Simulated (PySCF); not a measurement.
C5H14BN2P

```xyz
23

C    -0.9067   -1.9622    0.2584
C    -0.4814   -0.7089    0.1322
C     0.9043   -0.3604    0.6006
C     1.8710   -0.2225   -0.5420
N     3.0583    0.1879   -0.4966
C     3.6398    0.6127    0.7468
B    -1.3014    0.5184   -0.4764
N    -2.7189   -0.0296   -1.0672
P    -1.7600    1.8004    0.9667
H    -0.2959   -2.7358    0.7008
H    -1.8802   -2.2990   -0.0689
H     0.8758    0.5925    1.1425
H     1.3004   -1.1184    1.2867
H     1.5114   -0.5243   -1.5200
H     3.7729   -0.2345    1.4256
H     3.0208    1.3556    1.2596
H     4.6158    1.0449    0.5289
H    -0.7431    1.0832   -1.3615
H    -2.5423   -0.7133   -1.7986
H    -3.2600    0.7496   -1.4326
H    -3.2223   -0.4675   -0.2990
H    -2.7617    2.4673    0.2609
H    -2.7016    0.9909    1.6048
```

Geometry: GFN2-xTB.

Level of theory: PySCF 2.14.0, PBE0/pcSseg-1, SCF density, gas phase, non-relativistic.

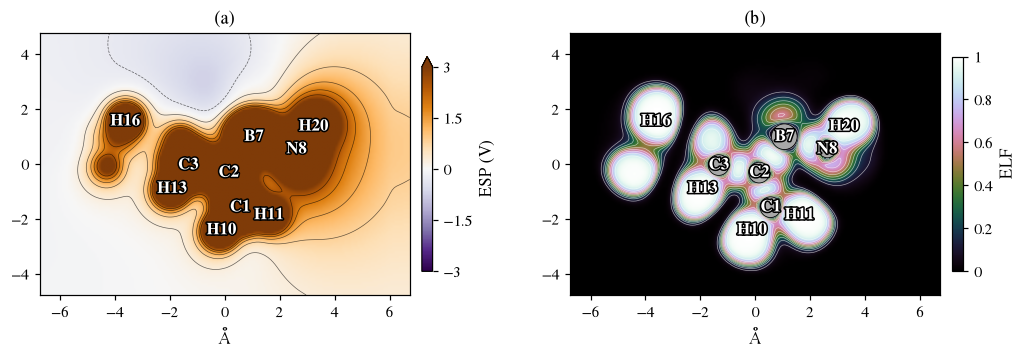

Figure 1. (a) electrostatic potential; (b) electron localisation function on the plane of atoms C2, B7 and N8. Grey discs cover the atomic cores in the ELF map.

Read the bonding off the picture.

Answer. The plane passes through C, B, N and H nuclei.
C–C (1.33 Å): the ELF peaks at about 0.90 between the atoms (a multiple bond).
C–B (1.60 Å): the ELF peaks at about 1 between the atoms (a covalent bond).
B–N (1.63 Å): the ELF peaks at about 0.95 between the atoms (a polar covalent bond).
N–H (1.02 Å): the ELF climbs to about 1 towards the hydrogen, as it does in any bond to H; an ordinary covalent bond to hydrogen.
In this plane, outside the dense part of the molecule, the potential is most negative (−0.7 V) near P9, which lies off the plane.

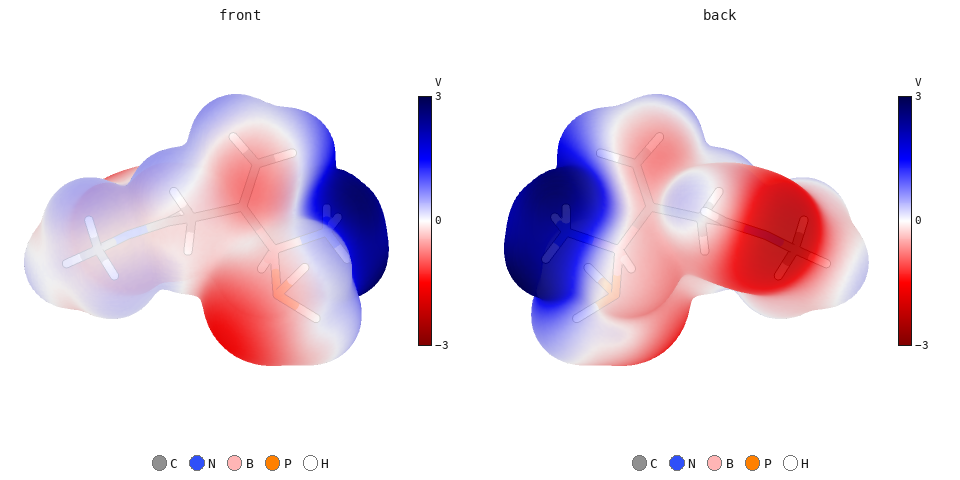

Figure 2. The molecular electrostatic potential painted on the density surface at 0.002 e/bohr³, seen from the front and from behind; red is negative and blue positive.

Where is the surface potential most negative and most positive?

Answer. The most negative region (about −2.2 V, or −51 kcal/mol for a unit charge) lies over N5, the most positive (about +2.9 V, or +67 kcal/mol for a unit charge) over H20. N5 is a likely acceptor of a hydrogen bond.

The PBE0/pcSseg-1 NMR shielding run behind this (23 atoms in its input) needed 1.9 min (wall time) on one thread of Arm Neoverse N1, with a peak memory of 1 GiB. The host was shared, so the time is rough.
